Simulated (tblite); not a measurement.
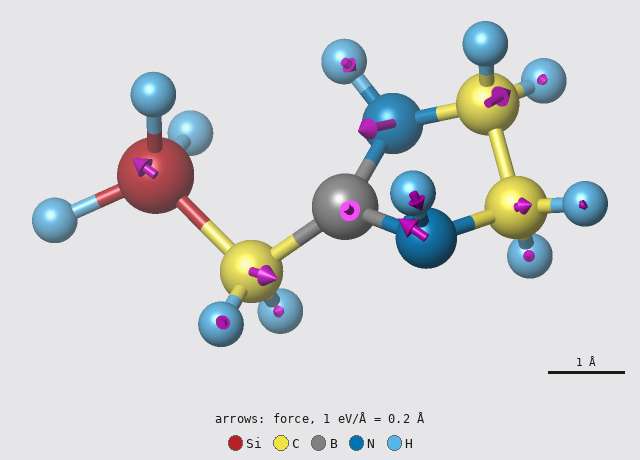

Starting geometry of C3H11BN2Si (charge +1, multiplicity 2) with the computed forces as purple arrows. Style: ball-and-stick. Shown at a tilt.

Computed with tblite 0.8.0, GFN2-xTB geometry optimisation, gas phase. 

**Is this structure relaxed? If not, where do the atoms go?**

It isn't relaxed: the largest force vector, on an N atom, is 3.91 eV/Å. The final displacements have little in common with the starting forces (cosine between the two patterns 0.15). After 193 geometry steps the energy has fallen by 211.6 kJ/mol. The atom that moves furthest after the best rigid fit is an H atom (1.77 Å). By element the largest moves are H 1.77 Å, C 0.74 Å, Si 0.63 Å, N 0.61 Å, B 0.55 Å. Some distances before and after: B–N 1.544 → 1.418 Å, B–N 1.519 → 1.418 Å, C–Si 1.862 → 1.961 Å, B–C 1.603 → 1.554 Å. Bond angles that change, for instance: B–N–H 105.1° → 128.9°, B–N–H 109.9° → 128.9°, B–N–C 100.4° → 113.1°. Among other motions, torsion angles change about C–C by about 50°, C–Si by about 20°.

Time and hardware: the GFN2-xTB geometry optimisation behind this (18 atoms in its input) took 5 s of wall time on one thread of AMD EPYC, with a peak memory of 0.18 GiB. The host was shared, so the time is rough.
